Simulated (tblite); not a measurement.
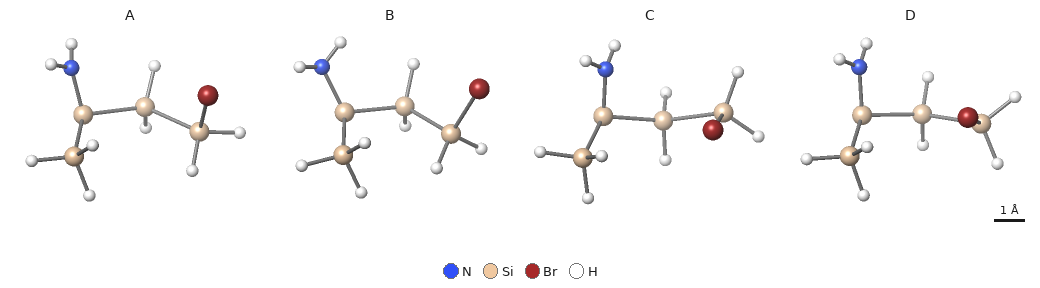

4 geometries from one relaxation of Si4NH9Br (multiplicity 2), in shuffled order. Style: ball-and-stick. Shown at a tilt.

The calculation used GFN2-xTB geometry optimisation, gas phase in tblite. 

Order the frames from highest to lowest energy.

Answer. B, A, D, C. They are steps 0, 74, 126, 195, at +18.0 kcal/mol, +1.47 kcal/mol, +0.42 kcal/mol relative to the last. After 195 geometry steps the energy has fallen by 18.0 kcal/mol. An H atom moves most after the best rigid fit: 2.74 Å. Largest moves by element: H 2.74 Å, Br 1.71 Å, N 0.96 Å, Si 0.92 Å. Among the contacts that change: Si–Si 2.211 → 2.320 Å, Si–Si 2.239 → 2.324 Å, H–Si 1.445 → 1.477 Å, H–N 1.038 → 1.006 Å. Among the angles between lasting bonds that change: Si–Si–Si 111.6° → 125.0°, Si–Si–H 104.9° → 117.0°, Br–Si–H 112.1° → 100.3°. Among other motions, groups turn about Si–Si by about 60°.

Run time: the GFN2-xTB geometry optimisation behind this (15 atoms in its input) took 2.2 s on one thread of Arm Neoverse V1, with a peak memory of 0.18 GiB. The host was shared, so the time is rough.
